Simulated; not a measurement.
# C2H9ClOSi2: what the fields show

```xyz
15

C    -2.4665    0.3394    0.2103
Si   -0.6741    0.8320    0.4291
Cl   -0.2403    0.8966    2.4607
C     0.4860   -0.3721   -0.4615
O     0.0840   -1.6868   -0.0756
Si    2.3635   -0.1368   -0.2197
H    -3.1285    1.0195    0.7370
H    -2.6336   -0.6636    0.5876
H    -2.7375    0.3522   -0.8427
H    -0.4076    2.1851   -0.0897
H     0.2660   -0.2128   -1.5225
H     0.4953   -2.3304   -0.6368
H     2.7529   -0.2691    1.1923
H     2.7726    1.1867   -0.7351
H     3.0458   -1.1906   -1.0040
```

Method: RHF/6-31G*.

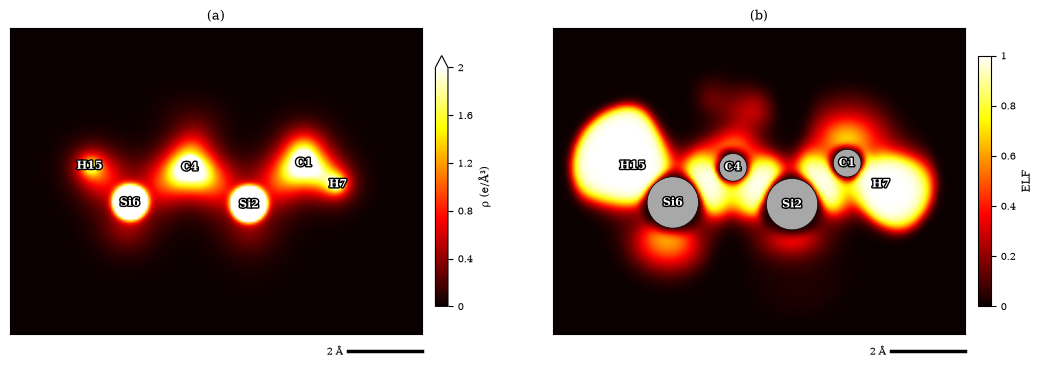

Figure 1. (a) total electron density; (b) electron localisation function on the plane of atoms C1, Si2 and C4. Grey discs cover the atomic cores in the ELF map.

> Read the bonding off the picture.

Atoms in the plane: C, Si and H.
C–Si (1.87 Å): ρ is about 1 e/Å³ halfway; the ELF peaks at about 1 between the atoms, as expected for a covalent bond.
C–H (1.09 Å): ρ at the midpoint is about 1.9 e/Å³; the ELF climbs to about 1 towards the hydrogen, as it does in any bond to H; a covalent bond by its length.
Si–H (1.48 Å): ρ at the midpoint is about 0.79 e/Å³; the ELF climbs to about 1 towards the hydrogen.

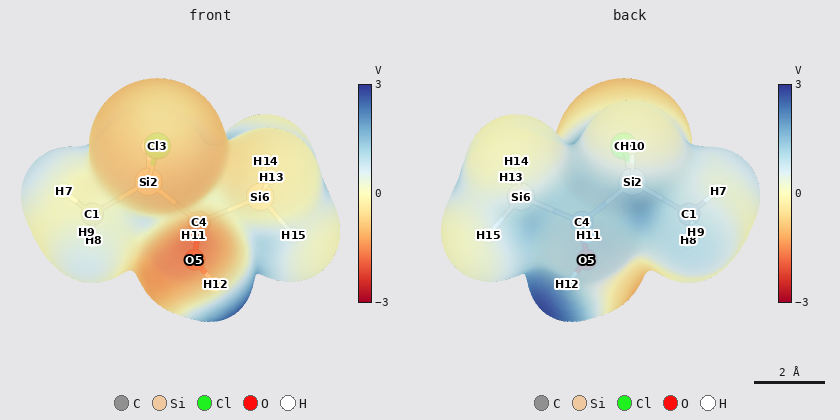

Figure 2. The electrostatic potential painted on the density surface at 0.002 e/bohr³, seen from the front and from behind; red is negative and blue positive.

> Describe the electrostatic potential map.

The most negative region (about −1.6 V) lies over O5, the most positive (about +2.7 V) over H12. O5 is a likely acceptor of a hydrogen bond.

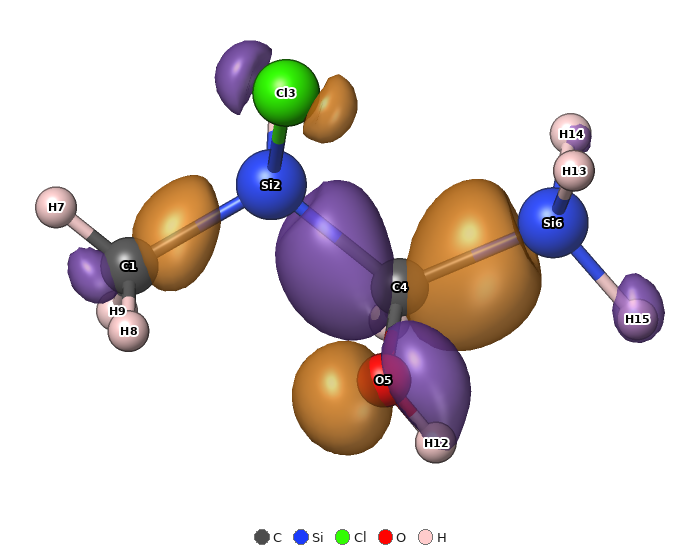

Figure 3. The HOMO at ±0.15 Å⁻³ᐟ² (orange and purple are the two phases), seen across its widest extent.

> Where does this orbital lie, and at what energy?

By Hirshfeld shares it lies mainly on C4 (about 30 %), O5 (about 20 %), Si6 (about 15 %) and Si2 (about 10 %). Its energy is −11.00 eV.

Cost: the run behind this (15 atoms in its input) took 36 s of wall time on 2 threads of AMD EPYC 7R13 (Zen 3), with a peak memory of 0.33 GiB. The command was `dft run input.yaml --threads 2 --pin off --max-ram 3072MiB --backend cpu --events-out ev --progress --plain --runs-dir out`. The host was shared, so the time is rough. The program was a development build.
